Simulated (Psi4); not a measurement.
**Single-point calculation of CH₂F₂**

System: CH₂F₂, multiplicity 3.
Method: B2PLYP/3-21G, UKS (Psi4 1.11).

The geometry is that of the parent species in another charge or spin state. The geometry comes from this level: PBE0-D4/def2-TZVP.

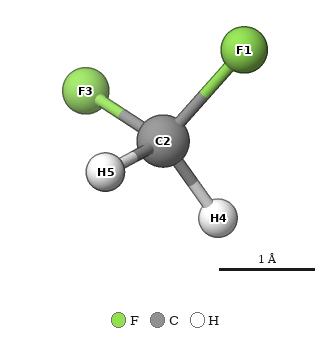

Fig. 1: The input geometry (ball-and-stick view, seen at a tilt; atoms are numbered from 1 in the order of the input).

**Input file (input.dat)**
```
memory 1.6 GB

molecule system {
  0 3
  F     -1.073300     0.191200     0.698300
  C      0.010100    -0.016900    -0.082300
  F      1.090500    -0.179200     0.713200
  H     -0.142700    -0.932900    -0.659500
  H      0.165300     0.864200    -0.711100
  symmetry c1
}

set {
  reference            uks
  puream               true
  scf_type             df
  dft_radial_points    99
  dft_spherical_points 590
  num_frozen_docc      3
  maxiter              100
}

energy_value, wavefunction = energy('b2plyp/3-21G', return_wfn=True)
print_variables()
```

Command:
```bash
psi4 input.dat output.dat -n 1
```

**Output**
```
Psi4 1.11 release

   => Loading Basis Set <=

    Name: 3-21G
    Role: ORBITAL
    Keyword: BASIS

         ---------------------------------------------------------
                                   SCF
                              UKS Reference
                        1 Threads,   1525 MiB Core
         ---------------------------------------------------------

  ==> Geometry <==

    Molecular point group: c1
    Full point group: C1

    Geometry (in Angstrom), charge = 0, multiplicity = 3:

       Center              X                  Y                   Z               Mass
    ------------   -----------------  -----------------  -----------------  -----------------
         F           -1.082350704635     0.192047042128     0.228271803451    18.998403162730
         C            0.001049295365    -0.016052957872    -0.552328196549    12.000000000000
         F            1.081449295365    -0.178352957872     0.243171803451    18.998403162730
         H           -0.151750704635    -0.932052957872    -1.129528196549     1.007825032230
         H            0.156249295365     0.865047042128    -1.181128196549     1.007825032230

  Running in c1 symmetry.

  Rotational constants: A =      1.66146  B =      0.35522  C =      0.31074 [cm^-1]
  Rotational constants: A =  49809.34438  B =  10649.09100  C =   9315.63596 [MHz]
  Nuclear repulsion =   77.468210530799951

  Charge       = 0
  Multiplicity = 3
  Electrons    = 26
  Nalpha       = 14
  Nbeta        = 12

  ==> Algorithm <==

  SCF Algorithm Type is DF.
  DIIS enabled.
  MOM disabled.
  Fractional occupation disabled.
  Guess Type is SAD.
  Energy threshold   = 1.00e-06
  Density threshold  = 1.00e-06
  Integral threshold = 1.00e-12

  ==> Primary Basis <==

  Basis Set: 3-21G
    Blend: 3-21G
    Number of shells: 19
    Number of basis functions: 31
    Number of Cartesian functions: 31
    Spherical Harmonics?: true
    Max angular momentum: 1

  ==> DFT Potential <==

   => LibXC <=

    Version 7.1.2

   => Composite Functional: B2PLYP <=

    B2PLYP Double Hybrid Exchange-Correlation Functional

    Deriv               =              1
    GGA                 =           TRUE
    Meta                =          FALSE

    Exchange Hybrid     =           TRUE
    MP2 Hybrid          =           TRUE

   => Exchange Functionals <=

    0.4700     XC_GGA_X_B88

   => Exact (HF) Exchange <=

    0.5300               HF

   => Correlation Functionals <=

    0.7300     XC_GGA_C_LYP

   => MP2 Correlation <=

    0.2700       MP2

   => LibXC Density Thresholds  <==

    XC_GGA_C_LYP:  1.00E-14
    XC_GGA_X_B88:  1.00E-15

   => Molecular Quadrature <=

    Radial Scheme          =       TREUTLER
    Pruning Scheme         =           NONE
    Nuclear Scheme         =       TREUTLER

    Blocking Scheme        =         OCTREE
    BS radius alpha        =              1
    Pruning alpha          =              1
    Radial Points          =             99
    Spherical Points       =            590
    Total Points           =         278025
    Total Blocks           =           2068
    Max Points             =            256
    Max Functions          =             30
    Weights Tolerance      =       1.00E-15

   => Loading Basis Set <=

    Name: (3-21G AUX)
    Role: JKFIT
    Keyword: DF_BASIS_SCF

  ==> Integral Setup <==

  DFHelper Memory: AOs need 0.003 GiB; user supplied 0.912 GiB.
  SCF_SUBTYPE=INCORE selected. In-core MEM_DF algorithm will be used.
  Using in-core AOs.

  ==> MemDFJK: Density-Fitted J/K Matrices <==

    J tasked:                   Yes
    K tasked:                   Yes
    wK tasked:                   No
    Memory [MiB]:               933
    Algorithm:                 Core
    Schwarz Cutoff:           1E-12
    Mask sparsity (%):       1.8730
    Fitting Condition:        1E-10

   => Auxiliary Basis Set <=

  Basis Set: (3-21G AUX)
    Blend: DEF2-UNIVERSAL-JKFIT
    Number of shells: 87
    Number of basis functions: 265
    Number of Cartesian functions: 315
    Spherical Harmonics?: true
    Max angular momentum: 4

  Cached 100.0% of DFT collocation blocks in 0.206 [GiB].

  Minimum eigenvalue in the overlap matrix is 3.4321162407E-02.
  Reciprocal condition number of the overlap matrix is 9.7995910470E-03.
    Using symmetric orthogonalization.

  ==> Pre-Iterations <==

  SCF Guess: Superposition of Atomic Densities via on-the-fly atomic UHF (no occupation information).

   -------------------------
    Irrep   Nso     Nmo
   -------------------------
     A         31      31
   -------------------------
    Total      31      31
   -------------------------

  ==> Iterations <==

                           Total Energy        Delta E     RMS |[F,P]|

   @DF-UKS iter SAD:  -236.87075951463925   -2.36871e+02   0.00000e+00
   @DF-UKS iter   1:  -236.88067982366579   -9.92031e-03   7.54244e-03 ADIIS/DIIS
   @DF-UKS iter   2:  -236.89285454835445   -1.21747e-02   6.19633e-03 ADIIS/DIIS
   @DF-UKS iter   3:  -236.90222005263652   -9.36550e-03   8.72953e-04 ADIIS/DIIS
   @DF-UKS iter   4:  -236.90255671794384   -3.36665e-04   3.68290e-04 ADIIS/DIIS
   @DF-UKS iter   5:  -236.90262333554637   -6.66176e-05   7.44234e-05 DIIS
   @DF-UKS iter   6:  -236.90263149196232   -8.15642e-06   2.68893e-05 DIIS
   @DF-UKS iter   7:  -236.90263250948445   -1.01752e-06   1.28786e-05 DIIS
   @DF-UKS iter   8:  -236.90263257996375   -7.04793e-08   5.49989e-06 DIIS
   @DF-UKS iter   9:  -236.90263261247162   -3.25079e-08   1.06393e-06 DIIS
   @DF-UKS iter  10:  -236.90263261792182   -5.45020e-09   5.68296e-07 DIIS
  Energy and wave function converged.

  ==> Post-Iterations <==

   Electrons on quadrature grid:
      Nalpha   =   13.9999994181 ; deviation = -5.819e-07
      Nbeta    =   11.9999994927 ; deviation = -5.073e-07
      Ntotal   =   25.9999989108 ; deviation = -1.089e-06

   @Spin Contamination Metric:   6.081357172E-03
   @S^2 Expected:                2.000000000E+00
   @S^2 Observed:                2.006081357E+00
   @S   Expected:                1.000000000E+00
   @S   Observed:                1.000000000E+00

    Orbital Energies [Eh]
    ---------------------

    Alpha Occupied:

       1A    -25.257232     2A    -25.256455     3A    -10.677920
       4A     -1.440659     5A     -1.381929     6A     -0.826429
       7A     -0.667974     8A     -0.646186     9A     -0.636398
      10A     -0.544262    11A     -0.513341    12A     -0.491745
      13A     -0.451109    14A      0.009002

    Alpha Virtual:

      15A      0.180240    16A      0.231088    17A      0.269069
      18A      0.738634    19A      0.771008    20A      0.842229
      21A      0.981535    22A      1.059192    23A      1.518932
      24A      1.944085    25A      1.970876    26A      2.111019
      27A      2.179865    28A      2.207936    29A      2.224986
      30A      3.529232    31A      3.965480

    Beta Occupied:

       1A    -25.236285     2A    -25.235515     3A    -10.664162
       4A     -1.387195     5A     -1.321508     6A     -0.759174
       7A     -0.604472     8A     -0.584951     9A     -0.578085
      10A     -0.470955    11A     -0.453630    12A     -0.411026

    Beta Virtual:

      13A     -0.191381    14A      0.209278    15A      0.266280
      16A      0.286897    17A      0.305963    18A      0.788214
      19A      0.816162    20A      0.875203    21A      1.047810
      22A      1.108277    23A      1.550563    24A      1.989803
      25A      2.004759    26A      2.135422    27A      2.206731
      28A      2.227399    29A      2.278113    30A      3.572527
      31A      4.001571

    Final Occupation by Irrep:
              A
    DOCC [    12 ]
    SOCC [     2 ]
    NA   [    14 ]
    NB   [    12 ]

  @DF-UKS Final Energy:  -236.90263261792182

   => Energetics <=

    Nuclear Repulsion Energy =             77.4682105307999507
    One-Electron Energy =                -482.9666992106070325
    Two-Electron Energy =                 181.5204193337050071
    DFT Exchange-Correlation Energy =     -12.9245632718197339
    Empirical Dispersion Energy =           0.0000000000000000
    VV10 Nonlocal Energy =                  0.0000000000000000
    Total Energy =                       -236.9026326179218245

  UHF NO Occupations:
  HONO-2 :   12  A 1.9986463
  HONO-1 :   13  A 1.0000000
  HONO-0 :   14  A 1.0000000
  LUNO+0 :   15  A 0.0013537
  LUNO+1 :   16  A 0.0009210
  LUNO+2 :   17  A 0.0004312
  LUNO+3 :   18  A 0.0001709

Computation Completed

Properties will be evaluated at   0.000000,   0.000000,   0.000000 [a0]

Properties computed using the SCF density matrix

 Multipole Moments:

 ------------------------------------------------------------------------------------
     Multipole            Electronic (a.u.)      Nuclear  (a.u.)        Total (a.u.)
 ------------------------------------------------------------------------------------

 L = 1.  Multiply by 2.5417464519 to convert [e a0] to [Debye]
 Dipole X            :         -0.0040748            0.0050676            0.0009928
 Dipole Y            :          0.0605697           -0.0757344           -0.0151647
 Dipole Z            :          2.0842601           -2.6109082           -0.5266481
 Magnitude           :                                                    0.5268673

 ------------------------------------------------------------------------------------

	total time  =          5 seconds =       0.08 minutes

   => Loading Basis Set <=

    Name: (3-21G AUX)
    Role: RIFIT
    Keyword: DF_BASIS_MP2

	 --------------------------------------------------------
	                          DF-MP2
	      2nd-Order Density-Fitted Moller-Plesset Theory
	              UMP2 Wavefunction,   1 Threads

	 --------------------------------------------------------

	 --------------------------------------------------------
	                 NBF =    31, NAUX =   172
	 --------------------------------------------------------
	   CLASS    FOCC     OCC    AOCC    AVIR     VIR    FVIR
	   ALPHA       3      14      11      17      17       0
	    BETA       3      12       9      19      19       0
	 --------------------------------------------------------

	-----------------------------------------------------------
	 ==================> DF-MP2 Energies <====================
	-----------------------------------------------------------
	 Reference Energy          =    -236.9026326179218245 [Eh]
	 Singles Energy            =      -0.0000000000000000 [Eh]
	 Same-Spin Energy          =      -0.1239405595601749 [Eh]
	 Opposite-Spin Energy      =      -0.3160236820157278 [Eh]
	 Correlation Energy        =      -0.4399642415759026 [Eh]
	 Total Energy              =    -237.3425968594977178 [Eh]
	-----------------------------------------------------------
	 ================> DF-SCS-MP2 Energies <==================
	-----------------------------------------------------------
	 SCS Same-Spin Scale       =       0.3333333333333333 [-]
	 SCS Opposite-Spin Scale   =       1.2000000000000000 [-]
	 SCS Same-Spin Energy      =      -0.0413135198533916 [Eh]
	 SCS Opposite-Spin Energy  =      -0.3792284184188733 [Eh]
	 SCS Correlation Energy    =      -0.4205419382722649 [Eh]
	 SCS Total Energy          =    -237.3231745561940897 [Eh]
	-----------------------------------------------------------

    B2PLYP Energy Summary
    ---------------------
    DFT Reference Energy                  =  -236.9026326179218245
    Scaled MP2 Correlation                =    -0.1187903452254937
    @Final double-hybrid DFT total energy =  -237.0214229631473302

	total time  =          0 seconds =       0.00 minutes

  Variable Map:
  ----------------------------------------------------------------------------
  "B2PLYP DOUBLE-HYBRID CORRECTION ENERGY" =>      -0.118790345225
  "B2PLYP TOTAL ENERGY"                    =>    -237.021422963147
  "CURRENT ENERGY"                         =>    -237.021422963147
  "CURRENT REFERENCE ENERGY"               =>    -236.902632617922
  "DD SOLVATION ENERGY"                    =>       0.000000000000
  "DFT FUNCTIONAL TOTAL ENERGY"            =>    -236.902632617922
  "DFT TOTAL ENERGY"                       =>    -237.021422963147
  "DFT VV10 ENERGY"                        =>       0.000000000000
  "DFT XC ENERGY"                          =>     -12.924563271820
  "DOUBLE-HYBRID CORRECTION ENERGY"        =>      -0.118790345225
  "GRID ELECTRONS ALPHA"                   =>      13.999999418057
  "GRID ELECTRONS BETA"                    =>      11.999999492750
  "GRID ELECTRONS TOTAL"                   =>      25.999998910807
  "NUCLEAR REPULSION ENERGY"               =>      77.468210530800
  "ONE-ELECTRON ENERGY"                    =>    -482.966699210607
  "PCM POLARIZATION ENERGY"                =>       0.000000000000
  "PE ENERGY"                              =>       0.000000000000
  "SCF ITERATION ENERGY"                   =>    -236.902632617922
  "SCF ITERATIONS"                         =>      10.000000000000
  "SCF TOTAL ENERGY"                       =>    -236.902632617922
  "TWO-ELECTRON ENERGY"                    =>     181.520419333705
  "XC GRID RADIAL POINTS"                  =>      99.000000000000
  "XC GRID SPHERICAL POINTS"               =>     590.000000000000
  "XC GRID TOTAL POINTS"                   =>  278025.000000000000

  Array Variable Map:
  ----------------------------------------------------------------------------
  "CURRENT DIPOLE"                         =>       0.000992842019 ... -0.526648079419 1 by 3
  "SCF DIPOLE"                             =>       0.000992842019 ... -0.526648079419 1 by 3
  "SCF TOTAL ENERGIES"                     =>    -236.870759514639 ... -236.902632617922 1 by 11

    Psi4 run time: 0:00:05.16
```

**Results in brief**

| quantity | value |
| --- | --- |
| outcome | converged |
| total energy | −237.021423 hartree |
| SCF energy | −236.902633 hartree |
| basis functions | 31 |
| ⟨S²⟩ | 2.006 |
| hardware | 1 thread of Intel Xeon (Sapphire Rapids), 16 GiB of memory available, shared host |
| wall time | 6.3 s |
| peak memory | 0.43 GiB |

**Notes**

Further notes kept with the run: positive occupied level.
